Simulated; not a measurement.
Molecular dynamics, with input and output: Al$_{2}$NH$_{3}$F (charge −1) (part 1 of 3)

Al$_{2}$NH$_{3}$F, charge −1, computed with RKS r2SCAN/def2-SVP.

It belongs to a series of runs on one base structure; here: dynamics from the highest image of the converged band. Figures and captions count atoms from 1; the log counts them from 0 in places.

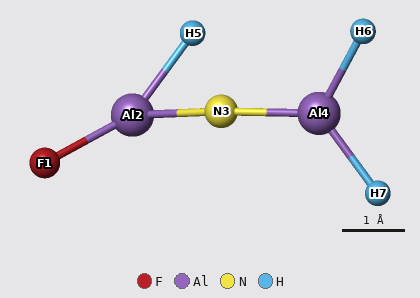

The input geometry (ball-and-stick view, seen at a tilt; atoms are numbered from 1 in the order of the input). Sticks mark near contacts. Bond lengths as drawn: Al–F 1.71 Å, Al–H 1.62 to 1.66 Å and Al–N 1.76 to 1.77 Å.

## The input
```yaml
crystal:
  periodic: [false, false, false]
  atoms:
    - { symbol: F, position_ang: [-1.603541, -1.872939, -2.187409] }
    - { symbol: Al, position_ang: [-1.124839, -0.336568, -1.621425] }
    - { symbol: "N", position_ang: [-0.13962, -0.126524, -0.161884] }
    - { symbol: Al, position_ang: [1.020429, 0.293114, 1.088093] }
    - { symbol: H, position_ang: [-1.361401, 0.907204, -0.542613] }
    - { symbol: H, position_ang: [0.59057, 1.10892, 2.418548] }
    - { symbol: H, position_ang: [2.618401, 0.026792, 1.006679] }
total_charge: -1
basis:
  gaussian: { orbitals: def2-SVP }
hamiltonian:
  xc: r2scan
md:
  timestep: 0.5
  n_steps: 200
  ensemble: nve
  temperature: 100.0
  initial_velocities: maxwell_boltzmann
  seed: 7022
```

Machine: 2 threads of Intel Xeon (Granite Rapids), 16 GiB of memory available, shared host.

Launch command:
```bash
dft run input.yaml --threads 2 --pin off --max-ram 3072MiB --backend cpu --events-out ev --progress --plain --runs-dir out
```

## What the program printed
```
Engine: dft, x86_64-unknown-linux-gnu
Functional definition: r2SCAN
  parameter k0 = 0.174
  parameter k1 = 0.065
  parameter a1 = 4.9479
  exchange = r2scan_x(k0 = k0, k1 = k1, a1 = a1)
  correlation = r2scan_c
880 factors; their error is unknown
mean field evaluation 1: about -17431.7341 eV, gradient 5.7e1 eV
mean field evaluation 2: about -17351.8154 eV, gradient 1.4e2 eV
mean field evaluation 4: about -17439.9932 eV, gradient 1.1e1 eV
mean field evaluation 8: about -17440.3496 eV, gradient 1.8e-1 eV
mean field evaluation 16: about -17440.3048 eV, gradient 8.1e-5 eV
mean field -17440.30484515 eV, -640.9193815959 hartree, gradient 2.6e-5 eV, S^2 0.000000; 0 other end points of the search recorded, 0 dependent functions left out
the calculation of the forces begins
reference -17440.30485885 eV, -640.9193820997 hartree; 23, 23 occupied and 56, 56 virtual orbitals, 880 factors
md step     0: t =     0.00 fs  T =   100.0 K  F+E_penalty+E_count = -17440.30484515 eV  E_kin = 0.064630 eV  conserved = -17440.24021515 eV  (28 SCF iters)
these checks for a lower state are left out or cut short: starts, cluster_reference, orbital_swaps, neighbouring_geometries, increment
880 factors; their error is unknown
mean field -17440.30454709 eV, -640.9193706425 hartree, gradient 9.2e-6 eV, S^2 0.000000; 0 other end points of the search recorded, 0 dependent functions left out
the calculation of the forces begins
reference -17440.30456080 eV, -640.9193711463 hartree; 23, 23 occupied and 56, 56 virtual orbitals, 880 factors
md step     1: t =     0.50 fs  T =    99.5 K  F+E_penalty+E_count = -17440.30454709 eV  E_kin = 0.064333 eV  conserved = -17440.24021426 eV  (32 SCF iters)
[... from here on the SCF iterations and repeated set-up lines of each step are left out, up to the last step ...]
md step     2: t =     1.00 fs  T =    98.3 K  F+E_penalty+E_count = -17440.30372892 eV  E_kin = 0.063518 eV  conserved = -17440.24021077 eV  (31 SCF iters)
md step     3: t =     1.50 fs  T =    96.3 K  F+E_penalty+E_count = -17440.30244875 eV  E_kin = 0.062244 eV  conserved = -17440.24020484 eV  (30 SCF iters)
md step     4: t =     2.00 fs  T =    93.8 K  F+E_penalty+E_count = -17440.30080273 eV  E_kin = 0.060606 eV  conserved = -17440.24019699 eV  (25 SCF iters)
md step     5: t =     2.50 fs  T =    90.9 K  F+E_penalty+E_count = -17440.29891756 eV  E_kin = 0.058730 eV  conserved = -17440.24018778 eV  (25 SCF iters)
md step     6: t =     3.00 fs  T =    87.8 K  F+E_penalty+E_count = -17440.29694104 eV  E_kin = 0.056763 eV  conserved = -17440.24017792 eV  (26 SCF iters)
md step     7: t =     3.50 fs  T =    84.9 K  F+E_penalty+E_count = -17440.29503140 eV  E_kin = 0.054863 eV  conserved = -17440.24016805 eV  (26 SCF iters)
md step     8: t =     4.00 fs  T =    82.3 K  F+E_penalty+E_count = -17440.29334696 eV  E_kin = 0.053188 eV  conserved = -17440.24015874 eV  (26 SCF iters)
md step     9: t =     4.50 fs  T =    80.3 K  F+E_penalty+E_count = -17440.29203745 eV  E_kin = 0.051887 eV  conserved = -17440.24015029 eV  (26 SCF iters)
md step    10: t =     5.00 fs  T =    79.1 K  F+E_penalty+E_count = -17440.29123850 eV  E_kin = 0.051096 eV  conserved = -17440.24014294 eV  (26 SCF iters)
md step    11: t =     5.50 fs  T =    78.8 K  F+E_penalty+E_count = -17440.29106941 eV  E_kin = 0.050933 eV  conserved = -17440.24013640 eV  (26 SCF iters)
md step    12: t =     6.00 fs  T =    79.7 K  F+E_penalty+E_count = -17440.29163610 eV  E_kin = 0.051506 eV  conserved = -17440.24013033 eV  (26 SCF iters)
md step    13: t =     6.50 fs  T =    81.9 K  F+E_penalty+E_count = -17440.29303733 eV  E_kin = 0.052913 eV  conserved = -17440.24012408 eV  (26 SCF iters)
md step    14: t =     7.00 fs  T =    85.5 K  F+E_penalty+E_count = -17440.29537487 eV  E_kin = 0.055258 eV  conserved = -17440.24011688 eV  (32 SCF iters)
md step    15: t =     7.50 fs  T =    90.8 K  F+E_penalty+E_count = -17440.29876583 eV  E_kin = 0.058658 eV  conserved = -17440.24010791 eV  (32 SCF iters)
md step    16: t =     8.00 fs  T =    97.9 K  F+E_penalty+E_count = -17440.30335618 eV  E_kin = 0.063260 eV  conserved = -17440.24009634 eV  (31 SCF iters)
md step    17: t =     8.50 fs  T =   107.2 K  F+E_penalty+E_count = -17440.30933406 eV  E_kin = 0.069253 eV  conserved = -17440.24008149 eV  (31 SCF iters)
md step    18: t =     9.00 fs  T =   119.0 K  F+E_penalty+E_count = -17440.31694151 eV  E_kin = 0.076879 eV  conserved = -17440.24006282 eV  (31 SCF iters)
md step    19: t =     9.50 fs  T =   133.8 K  F+E_penalty+E_count = -17440.32648366 eV  E_kin = 0.086444 eV  conserved = -17440.24004010 eV  (29 SCF iters)
md step    20: t =    10.00 fs  T =   152.1 K  F+E_penalty+E_count = -17440.33833380 eV  E_kin = 0.098320 eV  conserved = -17440.24001335 eV  (31 SCF iters)
md step    21: t =    10.50 fs  T =   174.8 K  F+E_penalty+E_count = -17440.35293394 eV  E_kin = 0.112951 eV  conserved = -17440.23998304 eV  (31 SCF iters)
md step    22: t =    11.00 fs  T =   202.4 K  F+E_penalty+E_count = -17440.37078961 eV  E_kin = 0.130840 eV  conserved = -17440.23994993 eV  (31 SCF iters)
md step    23: t =    11.50 fs  T =   236.0 K  F+E_penalty+E_count = -17440.39245926 eV  E_kin = 0.152544 eV  conserved = -17440.23991534 eV  (31 SCF iters)
md step    24: t =    12.00 fs  T =   276.4 K  F+E_penalty+E_count = -17440.41853645 eV  E_kin = 0.178655 eV  conserved = -17440.23988113 eV  (31 SCF iters)
md step    25: t =    12.50 fs  T =   324.6 K  F+E_penalty+E_count = -17440.44962474 eV  E_kin = 0.209775 eV  conserved = -17440.23984930 eV  (31 SCF iters)
md step    26: t =    13.00 fs  T =   381.4 K  F+E_penalty+E_count = -17440.48630702 eV  E_kin = 0.246484 eV  conserved = -17440.23982263 eV  (31 SCF iters)
md step    27: t =    13.50 fs  T =   447.6 K  F+E_penalty+E_count = -17440.52910824 eV  E_kin = 0.289304 eV  conserved = -17440.23980381 eV  (31 SCF iters)
md step    28: t =    14.00 fs  T =   524.0 K  F+E_penalty+E_count = -17440.57845523 eV  E_kin = 0.338659 eV  conserved = -17440.23979606 eV  (31 SCF iters)
md step    29: t =    14.50 fs  T =   610.9 K  F+E_penalty+E_count = -17440.63463163 eV  E_kin = 0.394829 eV  conserved = -17440.23980256 eV  (32 SCF iters)
md step    30: t =    15.00 fs  T =   708.5 K  F+E_penalty+E_count = -17440.69773242 eV  E_kin = 0.457906 eV  conserved = -17440.23982641 eV  (32 SCF iters)
md step    31: t =    15.50 fs  T =   816.6 K  F+E_penalty+E_count = -17440.76761979 eV  E_kin = 0.527749 eV  conserved = -17440.23987064 eV  (32 SCF iters)
md step    32: t =    16.00 fs  T =   934.5 K  F+E_penalty+E_count = -17440.84388050 eV  E_kin = 0.603942 eV  conserved = -17440.23993839 eV  (31 SCF iters)
md step    33: t =    16.50 fs  T =  1061.1 K  F+E_penalty+E_count = -17440.92578896 eV  E_kin = 0.685760 eV  conserved = -17440.24002930 eV  (31 SCF iters)
md step    34: t =    17.00 fs  T =  1194.8 K  F+E_penalty+E_count = -17441.01231016 eV  E_kin = 0.772171 eV  conserved = -17440.24013918 eV  (31 SCF iters)
md step    35: t =    17.50 fs  T =  1333.6 K  F+E_penalty+E_count = -17441.10214696 eV  E_kin = 0.861882 eV  conserved = -17440.24026448 eV  (31 SCF iters)
md step    36: t =    18.00 fs  T =  1475.2 K  F+E_penalty+E_count = -17441.19379380 eV  E_kin = 0.953393 eV  conserved = -17440.24040082 eV  (31 SCF iters)
md step    37: t =    18.50 fs  T =  1617.0 K  F+E_penalty+E_count = -17441.28559636 eV  E_kin = 1.045052 eV  conserved = -17440.24054449 eV  (31 SCF iters)
md step    38: t =    19.00 fs  T =  1756.3 K  F+E_penalty+E_count = -17441.37580973 eV  E_kin = 1.135118 eV  conserved = -17440.24069135 eV  (29 SCF iters)
md step    39: t =    19.50 fs  T =  1890.5 K  F+E_penalty+E_count = -17441.46265955 eV  E_kin = 1.221823 eV  conserved = -17440.24083617 eV  (31 SCF iters)
md step    40: t =    20.00 fs  T =  2016.8 K  F+E_penalty+E_count = -17441.54441990 eV  E_kin = 1.303450 eV  conserved = -17440.24097028 eV  (31 SCF iters)
md step    41: t =    20.50 fs  T =  2132.8 K  F+E_penalty+E_count = -17441.61952570 eV  E_kin = 1.378444 eV  conserved = -17440.24108207 eV  (30 SCF iters)
md step    42: t =    21.00 fs  T =  2236.6 K  F+E_penalty+E_count = -17441.68669908 eV  E_kin = 1.445528 eV  conserved = -17440.24117071 eV  (30 SCF iters)
md step    43: t =    21.50 fs  T =  2326.7 K  F+E_penalty+E_count = -17441.74497602 eV  E_kin = 1.503737 eV  conserved = -17440.24123885 eV  (30 SCF iters)
md step    44: t =    22.00 fs  T =  2402.0 K  F+E_penalty+E_count = -17441.79368555 eV  E_kin = 1.552402 eV  conserved = -17440.24128319 eV  (30 SCF iters)
md step    45: t =    22.50 fs  T =  2462.0 K  F+E_penalty+E_count = -17441.83247369 eV  E_kin = 1.591170 eV  conserved = -17440.24130332 eV  (30 SCF iters)
md step    46: t =    23.00 fs  T =  2506.6 K  F+E_penalty+E_count = -17441.86129877 eV  E_kin = 1.619996 eV  conserved = -17440.24130322 eV  (30 SCF iters)
md step    47: t =    23.50 fs  T =  2536.1 K  F+E_penalty+E_count = -17441.88038195 eV  E_kin = 1.639095 eV  conserved = -17440.24128653 eV  (30 SCF iters)
md step    48: t =    24.00 fs  T =  2551.3 K  F+E_penalty+E_count = -17441.89015929 eV  E_kin = 1.648904 eV  conserved = -17440.24125547 eV  (29 SCF iters)
md step    49: t =    24.50 fs  T =  2553.0 K  F+E_penalty+E_count = -17441.89124278 eV  E_kin = 1.650030 eV  conserved = -17440.24121279 eV  (30 SCF iters)
md step    50: t =    25.00 fs  T =  2542.5 K  F+E_penalty+E_count = -17441.88437867 eV  E_kin = 1.643216 eV  conserved = -17440.24116241 eV  (30 SCF iters)
md step    51: t =    25.50 fs  T =  2521.0 K  F+E_penalty+E_count = -17441.87040167 eV  E_kin = 1.629295 eV  conserved = -17440.24110662 eV  (30 SCF iters)
md step    52: t =    26.00 fs  T =  2489.8 K  F+E_penalty+E_count = -17441.85020102 eV  E_kin = 1.609154 eV  conserved = -17440.24104733 eV  (30 SCF iters)
md step    53: t =    26.50 fs  T =  2450.4 K  F+E_penalty+E_count = -17441.82469500 eV  E_kin = 1.583709 eV  conserved = -17440.24098560 eV  (30 SCF iters)
md step    54: t =    27.00 fs  T =  2404.3 K  F+E_penalty+E_count = -17441.79481449 eV  E_kin = 1.553891 eV  conserved = -17440.24092322 eV  (30 SCF iters)
md step    55: t =    27.50 fs  T =  2352.8 K  F+E_penalty+E_count = -17441.76148430 eV  E_kin = 1.520623 eV  conserved = -17440.24086142 eV  (29 SCF iters)
md step    56: t =    28.00 fs  T =  2297.4 K  F+E_penalty+E_count = -17441.72560729 eV  E_kin = 1.484806 eV  conserved = -17440.24080096 eV  (29 SCF iters)
md step    57: t =    28.50 fs  T =  2239.4 K  F+E_penalty+E_count = -17441.68805314 eV  E_kin = 1.447310 eV  conserved = -17440.24074310 eV  (30 SCF iters)
md step    58: t =    29.00 fs  T =  2180.0 K  F+E_penalty+E_count = -17441.64964563 eV  E_kin = 1.408957 eV  conserved = -17440.24068880 eV  (29 SCF iters)
md step    59: t =    29.50 fs  T =  2120.6 K  F+E_penalty+E_count = -17441.61115310 eV  E_kin = 1.370516 eV  conserved = -17440.24063725 eV  (29 SCF iters)
md step    60: t =    30.00 fs  T =  2062.1 K  F+E_penalty+E_count = -17441.57329222 eV  E_kin = 1.332703 eV  conserved = -17440.24058901 eV  (30 SCF iters)
md step    61: t =    30.50 fs  T =  2005.5 K  F+E_penalty+E_count = -17441.53672390 eV  E_kin = 1.296179 eV  conserved = -17440.24054508 eV  (30 SCF iters)
md step    62: t =    31.00 fs  T =  1951.9 K  F+E_penalty+E_count = -17441.50204191 eV  E_kin = 1.261536 eV  conserved = -17440.24050611 eV  (30 SCF iters)
md step    63: t =    31.50 fs  T =  1902.0 K  F+E_penalty+E_count = -17441.46976435 eV  E_kin = 1.229292 eV  conserved = -17440.24047228 eV  (30 SCF iters)
md step    64: t =    32.00 fs  T =  1856.5 K  F+E_penalty+E_count = -17441.44032858 eV  E_kin = 1.199884 eV  conserved = -17440.24044440 eV  (30 SCF iters)
md step    65: t =    32.50 fs  T =  1816.0 K  F+E_penalty+E_count = -17441.41408286 eV  E_kin = 1.173661 eV  conserved = -17440.24042199 eV  (30 SCF iters)
md step    66: t =    33.00 fs  T =  1780.7 K  F+E_penalty+E_count = -17441.39128724 eV  E_kin = 1.150882 eV  conserved = -17440.24040532 eV  (30 SCF iters)
md step    67: t =    33.50 fs  T =  1751.1 K  F+E_penalty+E_count = -17441.37211024 eV  E_kin = 1.131716 eV  conserved = -17440.24039464 eV  (29 SCF iters)
md step    68: t =    34.00 fs  T =  1727.1 K  F+E_penalty+E_count = -17441.35662586 eV  E_kin = 1.116237 eV  conserved = -17440.24038933 eV  (29 SCF iters)
md step    69: t =    34.50 fs  T =  1708.8 K  F+E_penalty+E_count = -17441.34481696 eV  E_kin = 1.104427 eV  conserved = -17440.24039023 eV  (30 SCF iters)
md step    70: t =    35.00 fs  T =  1696.1 K  F+E_penalty+E_count = -17441.33656859 eV  E_kin = 1.096171 eV  conserved = -17440.24039714 eV  (30 SCF iters)
md step    71: t =    35.50 fs  T =  1688.5 K  F+E_penalty+E_count = -17441.33166862 eV  E_kin = 1.091259 eV  conserved = -17440.24040980 eV  (30 SCF iters)
md step    72: t =    36.00 fs  T =  1685.6 K  F+E_penalty+E_count = -17441.32981482 eV  E_kin = 1.089388 eV  conserved = -17440.24042699 eV  (30 SCF iters)
md step    73: t =    36.50 fs  T =  1686.8 K  F+E_penalty+E_count = -17441.33062869 eV  E_kin = 1.090182 eV  conserved = -17440.24044677 eV  (30 SCF iters)
md step    74: t =    37.00 fs  T =  1691.5 K  F+E_penalty+E_count = -17441.33368330 eV  E_kin = 1.093216 eV  conserved = -17440.24046682 eV  (30 SCF iters)
md step    75: t =    37.50 fs  T =  1699.0 K  F+E_penalty+E_count = -17441.33853538 eV  E_kin = 1.098049 eV  conserved = -17440.24048621 eV  (31 SCF iters)
md step    76: t =    38.00 fs  T =  1708.6 K  F+E_penalty+E_count = -17441.34475676 eV  E_kin = 1.104258 eV  conserved = -17440.24049867 eV  (31 SCF iters)
md step    77: t =    38.50 fs  T =  1719.8 K  F+E_penalty+E_count = -17441.35199959 eV  E_kin = 1.111497 eV  conserved = -17440.24050267 eV  (31 SCF iters)
md step    78: t =    39.00 fs  T =  1732.2 K  F+E_penalty+E_count = -17441.36004065 eV  E_kin = 1.119548 eV  conserved = -17440.24049281 eV  (29 SCF iters)
md step    79: t =    39.50 fs  T =  1745.9 K  F+E_penalty+E_count = -17441.36883853 eV  E_kin = 1.128368 eV  conserved = -17440.24047024 eV  (31 SCF iters)
md step    80: t =    40.00 fs  T =  1760.9 K  F+E_penalty+E_count = -17441.37852943 eV  E_kin = 1.138090 eV  conserved = -17440.24043954 eV  (31 SCF iters)
md step    81: t =    40.50 fs  T =  1777.8 K  F+E_penalty+E_count = -17441.38937402 eV  E_kin = 1.148968 eV  conserved = -17440.24040590 eV  (31 SCF iters)
md step    82: t =    41.00 fs  T =  1796.8 K  F+E_penalty+E_count = -17441.40166419 eV  E_kin = 1.161280 eV  conserved = -17440.24038466 eV  (31 SCF iters)
md step    83: t =    41.50 fs  T =  1818.3 K  F+E_penalty+E_count = -17441.41553560 eV  E_kin = 1.175146 eV  conserved = -17440.24038965 eV  (31 SCF iters)
md step    84: t =    42.00 fs  T =  1841.8 K  F+E_penalty+E_count = -17441.43076538 eV  E_kin = 1.190331 eV  conserved = -17440.24043448 eV  (30 SCF iters)
md step    85: t =    42.50 fs  T =  1866.1 K  F+E_penalty+E_count = -17441.44659543 eV  E_kin = 1.206070 eV  conserved = -17440.24052498 eV  (30 SCF iters)
md step    86: t =    43.00 fs  T =  1889.2 K  F+E_penalty+E_count = -17441.46166219 eV  E_kin = 1.221007 eV  conserved = -17440.24065550 eV  (30 SCF iters)
md step    87: t =    43.50 fs  T =  1908.2 K  F+E_penalty+E_count = -17441.47407636 eV  E_kin = 1.233265 eV  conserved = -17440.24081111 eV  (30 SCF iters)
md step    88: t =    44.00 fs  T =  1919.7 K  F+E_penalty+E_count = -17441.48164455 eV  E_kin = 1.240677 eV  conserved = -17440.24096709 eV  (30 SCF iters)
md step    89: t =    44.50 fs  T =  1920.3 K  F+E_penalty+E_count = -17441.48220913 eV  E_kin = 1.241112 eV  conserved = -17440.24109691 eV  (30 SCF iters)
md step    90: t =    45.00 fs  T =  1907.5 K  F+E_penalty+E_count = -17441.47400895 eV  E_kin = 1.232828 eV  conserved = -17440.24118052 eV  (30 SCF iters)
```

The r2SCAN/def2-SVP dynamics run behind this (7 atoms in its input) took 3.3 min of wall time on 2 threads of Intel Xeon 6975P-C (Granite Rapids). The machine was shared with other jobs. The program was a development build.
